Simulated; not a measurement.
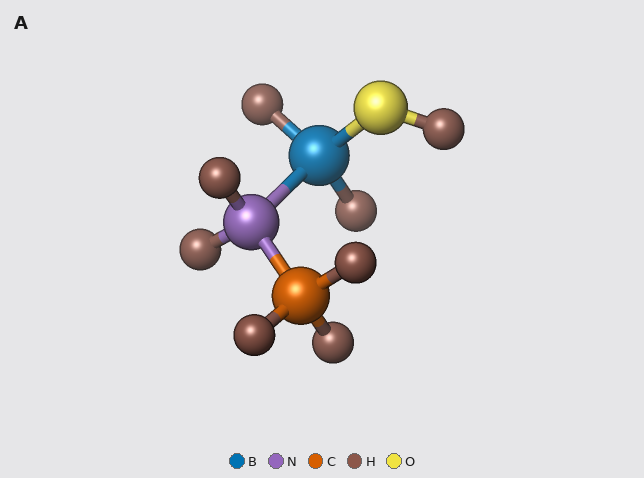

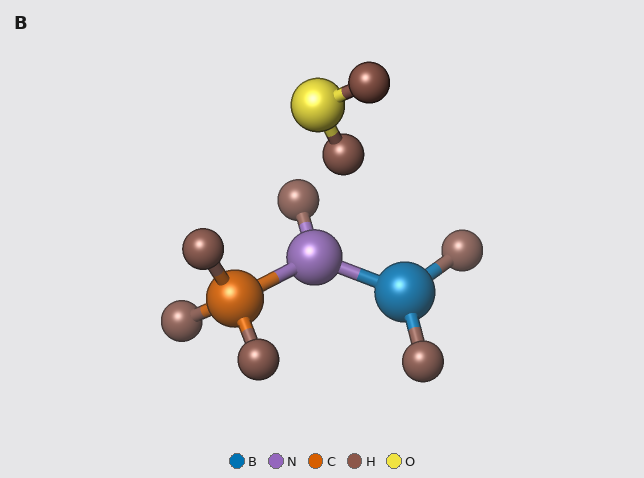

2 stationary structures of one formula. Geometries: PBE0-D4/def2-TZVP. Electronic energies: CCSD(T)/CBS (MP2 limit from def2-TZVPP and def2-QZVPP plus CCSD(T) − MP2), without zero-point energy. Each is one conformer, not always the lowest.

**Rank them by energy, lowest first.**

A is lowest (a minimum); B lies 40.7 kJ/mol above it (a minimum).

Give E(B) − E(A) in kJ/mol at these levels too: PBE-D4/def2-TZVPP; PBE-QIDH (frozen core)/def2-TZVPP; RHF-CCSD(T) (frozen core)/def2-SVP; SPW92 (LDA)/def2-SVP; PBE0-D4/def2-TZVPP; B3LYP-D4/6-31G; RHF-MP2 (frozen core)/def2-QZVPP; B2PLYP (frozen core)/def2-TZVPP.

| level | E(B) − E(A) (kJ/mol) |
| --- | --- |
| PBE-D4/def2-TZVPP | +43.6 |
| PBE-QIDH (frozen core)/def2-TZVPP | +51.4 |
| RHF-CCSD(T) (frozen core)/def2-SVP | +55.8 |
| SPW92 (LDA)/def2-SVP | +94.2 |
| PBE0-D4/def2-TZVPP | +48.2 |
| B3LYP-D4/6-31G | +53.5 |
| RHF-MP2 (frozen core)/def2-QZVPP | +43.6 |
| B2PLYP (frozen core)/def2-TZVPP | +37.6 |

Run times: 16 of the runs behind this (inputs of 12 atoms) needed 0.76 to 33 s of wall time each (median 4.9 s), on 4 threads of Intel Xeon at 2.5 GHz. The hosts were shared with other jobs. The program was a development build.
